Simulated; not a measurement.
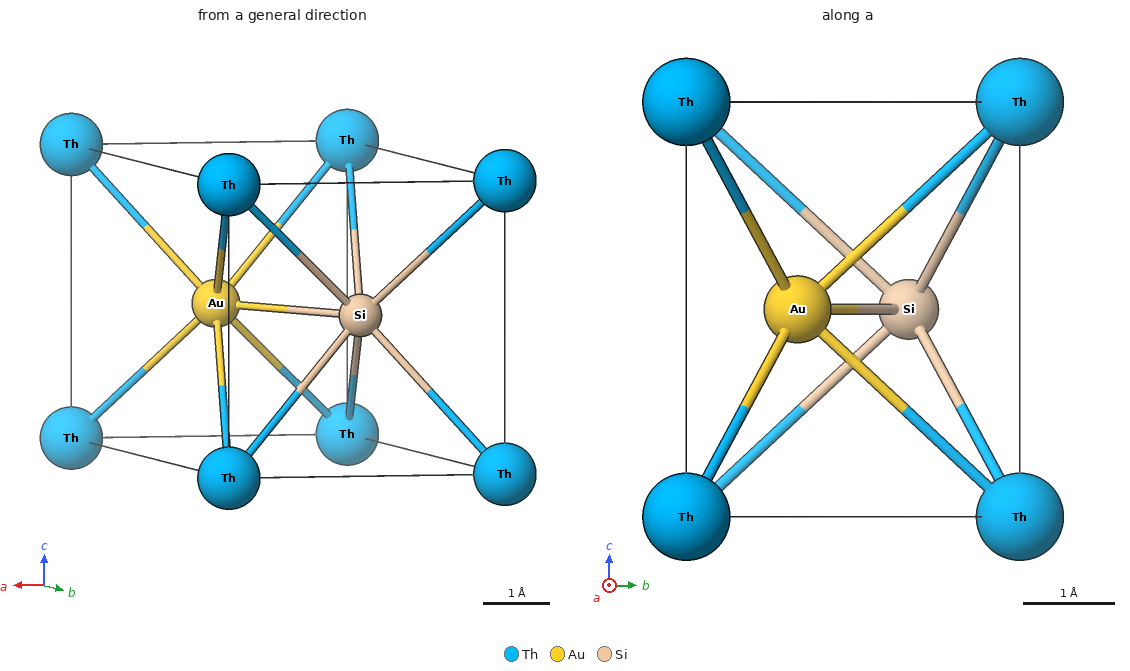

Drawn in the ball-and-stick manner and seen from a general direction and along the a axis. Thin lines show the conventional unit cell, with boundary atoms drawn in all their periodic places.

Size of the cell: a = 4.26 Å, b = 4.26 Å, c = 4.59 Å, α = 90.00°, β = 90.00°, γ = 120.00°.

### Which compound is drawn?

ThSiAu. The cell holds 1 Th, 1 Si, 1 Au, counting shared atoms by their share.

### Determine the space group.

P-6m2 (No. 187), with Th on 1a, Au on 1f and Si on 1d.

### What kind of network do the bonds form?

The bonds build a three-dimensional framework.

The structure comes from a structure type known for this compound. Earlier steps of the study may have refined or changed the cell and positions. It was run through an electronic-structure code as a DFT input.

At this level of theory the cell isn't at rest (stretched, at -9 GPa), so its distances can differ from those at equilibrium, the more so the softer the solid.

Run time: a run of the PBEsol single point behind this (3 atoms in its input) needed 1 s on 4 threads of Arm Neoverse V2. Command: `dft run input.yaml --threads 4 --pin off --max-ram 8192MiB --backend cpu --events-out ev --progress --plain --runs-dir out`. The host was shared with other jobs. The program was a development build.
